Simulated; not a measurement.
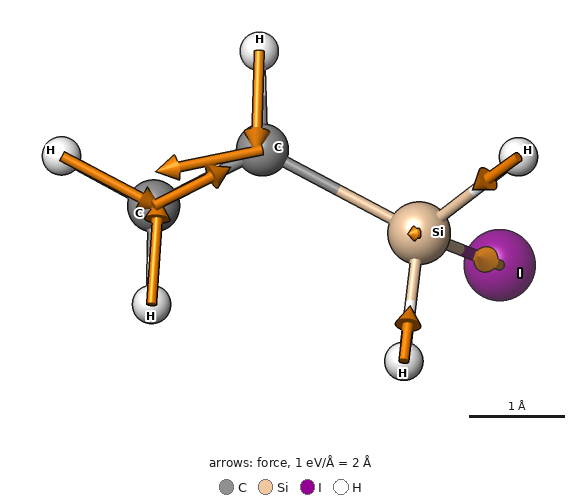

Starting geometry of C$_{2}$H$_{5}$ISi with the computed forces as orange arrows. Style: ball-and-stick. Shown at a tilt.

The start comes from PBE-D4/def2-SVP.

Theory: RKS PBE0-D4/def2-TZVP. Set-up: force threshold 0.005 eV/Å; at most 150 steps.

What follows when this structure is relaxed?

Answer. It isn't relaxed: the largest force vector, on H atoms, is 0.60 eV/Å. The final displacements follow the starting forces only in part (cosine between the two patterns 0.52). The energy falls by 4.16 kJ/mol in 8 accepted moves (9 points after the start). The largest force component goes from 0.59 to 0.0017 eV/Å. The line search rejected the trial step at point 6 of the run, counted from 0. An H atom moves most after the best rigid fit: 0.054 Å. By element the largest moves are H 0.054 Å, I 0.041 Å, C 0.026 Å, Si 0.019 Å. Among the contacts that change: I–Si 2.479 → 2.450 Å, H–Si 1.502 → 1.483 Å, C–Si 1.868 → 1.849 Å, C–C 1.349 → 1.330 Å.

Time and hardware: a run of the PBE0-D4/def2-TZVP relaxation behind this (9 atoms in its input) took 30 s of wall time on 4 threads of Arm Neoverse V1. The command was `dft run in.yaml --threads 4 --pin off --events-out ev --progress --plain --max-ram 10444MiB`. The host was shared with other jobs. The program was a development build.
